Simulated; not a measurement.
## InH (model cell, started as zinc blende), mode at q = (0, -0.5, -0.5) of 828.9i cm⁻¹, pattern of space group no. 115: energy from the parent against largest atomic shift, fitted and tested on a withheld row

System: InH (model cell, started as zinc blende), mode at q = (0, -0.5, -0.5) of 828.9i cm⁻¹, pattern of space group no. 115, 2 In and 2 H in the cell. Cell as run: a = 3.595, b = 3.595, c = 5.084 Å, angles 90.0, 90.0, 90.0°, 4 atoms. From the study “What InH (model cell, started as zinc blende) distorts into”.

Method: DFT PBEsol, scalar-relativistic, plane waves, PAW. Settings shared by all rows: cutoff 420 eV, Methfessel-Paxton occupations, smearing width 0.15 eV. Each path keeps the symmetry of its pattern, so a lower phase may lie along a pattern not tried. A phonon run warned that its eigensolver left some bands unconverged in a pass. The starting cell was built on a prototype and not taken from a measurement, so the phase need not exist.

Computed values, one withheld:

| largest atomic shift (Å) | energy from the parent (meV/atom) |
| --- | --- |
| 0 | 0.00 |
| 0.04 | -0.82 |
| 0.08 | -3.32 |
| 0.14 | -10.90 |
| 0.22 | -25.56 |
| 0.32 | -45.22 |
| 0.45 | ? |
| 0.6 | -62.97 |

Q: Fit the rows given and predict the energy from the parent at largest atomic shift = 0.45 Å.

**Law.** Measured from the parent, where it is zero, the energy is expanded in even powers of the amplitude, as for a mode whose two signs are alike. In symbols, E = c2 u² + c4 u⁴ + c6 u⁶, with energy from the parent in meV/atom.

**Fit.** Least squares on 6 rows gives c2 = -600.711, c4 = 1692.69 and c6 = -1416.45.

| largest atomic shift (Å) | computed | fit | computed − fit |
| --- | --- | --- | --- |
| 0.04 | -0.82 | -0.957 | 0.137 |
| 0.08 | -3.32 | -3.776 | 0.456 |
| 0.14 | -10.90 | -11.134 | 0.234 |
| 0.22 | -25.56 | -25.270 | -0.290 |
| 0.32 | -45.22 | -45.285 | 0.065 |
| 0.6 | -62.97 | -62.969 | -0.001 |

The quadratic term is negative, so the parent is unstable along this mode; the fit's minimum lies at u = 0.517 Å, 66.7 meV/atom down.

**Prediction.** At largest atomic shift = 0.45 Å the law predicts -63.995 meV/atom. The computed value is -62.60 meV/atom, 1.395 above the prediction (2.2 % of it). The row lies between fitted rows, so this is an interpolation. The miss is 5.6 times the rms residual of the fit, 0.248.

So the prediction fails: the law follows the fitted rows but not this one.

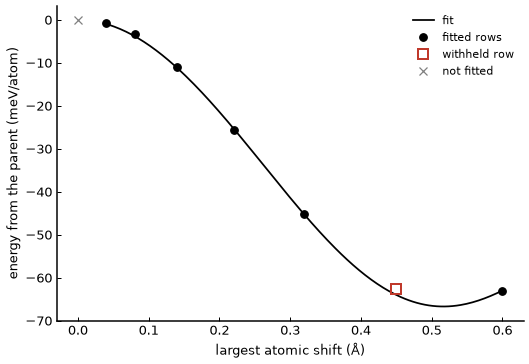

The rows, the fitted law and the withheld row.

Wall times in the study that this comes from, which may hold more runs than are used here (PBEsol, InH, cutoff 420 eV), all on 4 threads of Arm Neoverse N1, shared host:

| run | atoms | k-mesh | q-mesh | runs | wall time |
| --- | --- | --- | --- | --- | --- |
| SCF | 2 | 6×6×6 | – | 1 | 0.86 s |
| cell relaxation | 2 | 12×12×12 | – | 3 | 3.4 to 16 s each |
| DFPT phonons | 2 | 12×12×12 | – | 1 | 10 s |
| DFPT phonons | 2 | 12×12×12 | 4×4×4 | 1 | 4.7 min |
| SCF | 4 | 10×10×8 | – | 10 | 6.3 to 18 s each |

[Hosts, paths, dates, database ids (printed as entryN), source tags and the programs' standing remarks are cut or masked in the printed files.]
